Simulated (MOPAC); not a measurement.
# PM6-ORG run of C5H6S (2-methylthiophene)

Aim: the vertical ionisation energy of C5H6S (2-methylthiophene) at PM6-ORG, from 2 runs. 

The results are computed with MOPAC 23.2.5.

8 further runs of the same task are left out: 8 set aside as unsound or not needed.

**1. The molecule**

C5H6S has 12 atoms, charge 0, and is taken as a singlet. As SMILES, `Cc1cccs1`. Geometry: optimised at PM6-ORG.

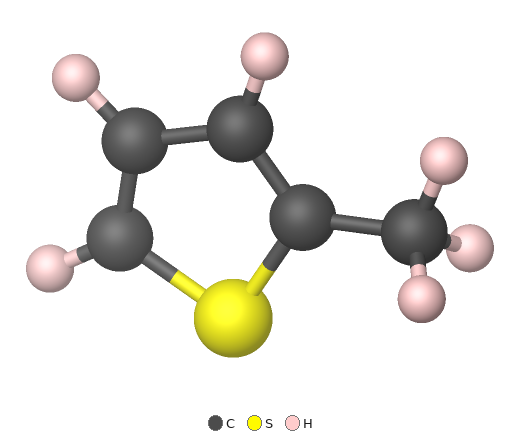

Viewed from a chosen angle; carbon dark grey, sulfur yellow, hydrogen pink.

**2. Vibrational wavenumbers at PM6-ORG**

File mol.mop:

```
PM6-ORG FORCE SINGLET THERMO AUX(PRECISION=9) THREADS=1


C     -0.167095 +1    -0.637446 +1     1.888492 +1
C     -0.149064 +1    -0.092085 +1     0.510524 +1
C      0.715399 +1    -0.406563 +1    -0.496364 +1
C      0.454152 +1     0.308667 +1    -1.718723 +1
C     -0.606058 +1     1.155230 +1    -1.619279 +1
S     -1.315768 +1     1.104370 +1    -0.031979 +1
H      0.635852 +1    -1.372224 +1     2.036220 +1
H     -1.109619 +1    -1.151869 +1     2.121614 +1
H     -0.022252 +1     0.142957 +1     2.648382 +1
H      1.523980 +1    -1.119341 +1    -0.409595 +1
H      1.051497 +1     0.170040 +1    -2.608761 +1
H     -1.021335 +1     1.806301 +1    -2.367501 +1
```

Launch:

```bash
mopac mol.mop
```

mol.out:

```text
MOPAC v23.2.5
PM6-ORG CALCULATION RESULTS
[...]
           Empirical Formula: C5 H6 S  =    12 atoms
      MOLECULAR POINT GROUP   :   Cs
[...]
 DIPOLE           X         Y         Z       TOTAL
 POINT-CHG.    -0.501     0.296     0.000     0.582
 HYBRID         0.045     0.240     0.000     0.245
 SUM           -0.455     0.537     0.001     0.704
          GRADIENT NORM =   0.10035
[...]
          ZERO POINT ENERGY      55.427 KCAL/MOL
[...]
 FREQUENCY            77.63         C  1 -- H  9         +32.9% (592.0%)      0.3%
[...]
 FREQUENCY           209.62         C  1 -- C  2         +22.9% (215.0%)      0.0%
[...]
 FREQUENCY          2839.65         C  1 -- H  7         +65.8% ( 81.8%)     99.5%
[...]
 FREQUENCY          2943.67         C  5 -- H 12         +74.6% ( 87.7%)     99.9%
[...]
 FREQUENCY          2951.43         C  3 -- H 10         +65.4% ( 82.7%)    100.0%
[...]
 FREQUENCY          2958.80         C  4 -- H 11         +49.5% ( 72.0%)    100.0%
[...]
   TEMP. (K)   PARTITION FUNCTION   H.O.F.    ENTHALPY  HEAT CAPACITY ENTROPY
                                   KCAL/MOL   CAL/MOLE    CAL/K/MOL  CAL/K/MOL
 298.00  VIB.     0.1055D+02                  1985.6334    15.9433    11.3460
         ROT.     0.1539D+06                   888.2803     2.9808    26.7165
         INT.     0.1624D+07                  2873.9137    18.9241    38.0624
         TRA.     0.9402D+27                  1480.4672     4.9680    39.6605
         TOT.                       20.154    4354.3809    23.8921    77.7229
 200.00  VIB.     0.3785D+01                   765.1714     9.0615     6.4710
         ROT.     0.8463D+05                   596.1613     2.9808    25.5278
[...]
           FORCE CONSTANT IN CARTESIAN COORDINATES (Millidynes/A)
    ATOM   CHEMICAL       X               Y               Z
   NUMBER   SYMBOL  FORCE CONSTANT  FORCE CONSTANT  FORCE CONSTANT
      1       C        8.408849        7.447031        7.168662
      2       C       11.513087        8.125743        1.938211
      3       C       10.089150       12.416999        2.070218
      4       C        9.721338       12.838512        2.083456
      5       C        7.721807       11.404189        1.603139
      6       S        4.124975        4.647125        0.493922
      7       H        1.283428        3.596267        0.381558
      8       H        1.299505        1.146981        2.774431
      9       H        1.298202        1.148805        2.773909
     10       H        1.113734        4.446349        0.369895
[...]
 * JOB ENDED NORMALLY *
[...]
```

Run time: 0.2 s. Hardware: 1 thread of Intel Xeon 6975P-C (Granite Rapids), shared host.

**3. The doublet cation: the energy at PM6-ORG**

File run.mop:

```
pm6-org 1scf disp doublet uhf charge=1 threads=1 aux(precision=6)
C5H6S

C     -0.167095 1    -0.637446 1     1.888492 1
C     -0.149064 1    -0.092085 1     0.510524 1
C      0.715399 1    -0.406563 1    -0.496364 1
C      0.454152 1     0.308667 1    -1.718723 1
C     -0.606058 1     1.155230 1    -1.619279 1
S     -1.315768 1     1.104370 1    -0.031979 1
H      0.635852 1    -1.372224 1     2.036220 1
H     -1.109619 1    -1.151869 1     2.121614 1
H     -0.022252 1     0.142957 1     2.648382 1
H      1.523980 1    -1.119341 1    -0.409595 1
H      1.051497 1     0.170040 1    -2.608761 1
H     -1.021335 1     1.806301 1    -2.367501 1
```

Launch:

```bash
mopac run.mop
```

run.out:

```text
MOPAC v23.2.5
PM6-ORG CALCULATION RESULTS
[...]
           Empirical Formula: C5 H6 S  =    12 atoms
      MOLECULAR POINT GROUP   :   Cs
[...]
     SCF FIELD WAS ACHIEVED
[...]
                              SUM =        217.14452 KCAL/MOL = FINAL HEAT OF FORMATION
          TOTAL ENERGY            =       -854.79788 EV
          ELECTRONIC ENERGY       =      -3458.48387 EV
          CORE-CORE REPULSION     =       2603.68599 EV
          COSMO AREA              =        131.88 SQUARE ANGSTROMS
          COSMO VOLUME            =        123.06 CUBIC ANGSTROMS
          IONIZATION POTENTIAL    =         14.764312 EV
          ALPHA SOMO LUMO (EV)    =        -14.764 -5.321
          BETA  SOMO LUMO (EV)    =        -15.119 -8.220
          NO. OF ALPHA ELECTRONS  =         16
          NO. OF BETA  ELECTRONS  =         15
          MOLECULAR WEIGHT        =         98.1624         POINT GROUP:  Cs
[...]
                             CARTESIAN COORDINATES
   1    C       -0.167095000    -0.637446000     1.888492000
   2    C       -0.149064000    -0.092085000     0.510524000
   3    C        0.715399000    -0.406563000    -0.496364000
   4    C        0.454152000     0.308667000    -1.718723000
   5    C       -0.606058000     1.155230000    -1.619279000
   6    S       -1.315768000     1.104370000    -0.031979000
   7    H        0.635852000    -1.372224000     2.036220000
   8    H       -1.109619000    -1.151869000     2.121614000
   9    H       -0.022252000     0.142957000     2.648382000
  10    H        1.523980000    -1.119341000    -0.409595000
  11    H        1.051497000     0.170040000    -2.608761000
  12    H       -1.021335000     1.806301000    -2.367501000
[...]
              NET ATOMIC CHARGES AND DIPOLE CONTRIBUTIONS
  ATOM NO.   TYPE          CHARGE      No. of ELECS.   s-Pop       p-Pop       d-Pop
    1          C          -0.140452        4.1405     0.96966     3.17079
    2          C          -0.162704        4.1627     1.09355     3.06916
    3          C          -0.052657        4.0527     1.04888     3.00377
    4          C           0.103790        3.8962     1.05750     2.83871
    5          C          -0.249138        4.2491     1.08619     3.16295
    6          S           0.825346        5.1747     1.90690     3.16517     0.10259
    7          H           0.102563        0.8974     0.89744
    8          H           0.093383        0.9066     0.90662
    9          H           0.093482        0.9065     0.90652
   10          H           0.125009        0.8750     0.87499
   11          H           0.118012        0.8820     0.88199
   12          H           0.143366        0.8566     0.85663
 DIPOLE           X         Y         Z       TOTAL
 POINT-CHG.    -1.736     1.444     0.019     2.258
 HYBRID         0.379    -0.205    -0.275     0.511
 SUM           -1.358     1.239    -0.256     1.856
[...]
                    (S**2)  =    0.964035
[...]
 * JOB ENDED NORMALLY *
[...]
```

It took 0.04 s on 1 thread of Intel Xeon 6975P-C (Granite Rapids), shared host.

**4. Outcome**

At PM6-ORG:

| quantity | value |
| --- | --- |
| run 2, PM6-ORG: heat of formation | 20.2 kcal/mol |
| run 2, PM6-ORG: lowest harmonic wavenumber | 78 cm⁻¹ |
| run 2, PM6-ORG: highest harmonic wavenumber | 2959 cm⁻¹ |
| run 2, PM6-ORG: zero-point energy | 231.9 kJ/mol |
| doublet cation: total energy | -31.41324 Eh |
| doublet cation: HOMO energy (over α and β) | -14.76 eV |
| doublet cation: LUMO energy (over α and β) | -8.22 eV |
| doublet cation: dispersion energy | -92.37 kJ/mol |
| doublet cation: heat of formation | 217.1 kcal/mol |
| doublet cation: ⟨S²⟩ | 0.964 |
| vertical ionisation energy (to the doublet cation) | 8.542 eV |

Removing an electron at fixed nuclei costs 8.54 eV (197 kcal/mol). All 30 modes (run 2, PM6-ORG) are real, so the shape is a minimum at this level. ⟨S²⟩ (doublet cation) is 0.96 where a pure doublet has 0.75: the reference is spin-contaminated.
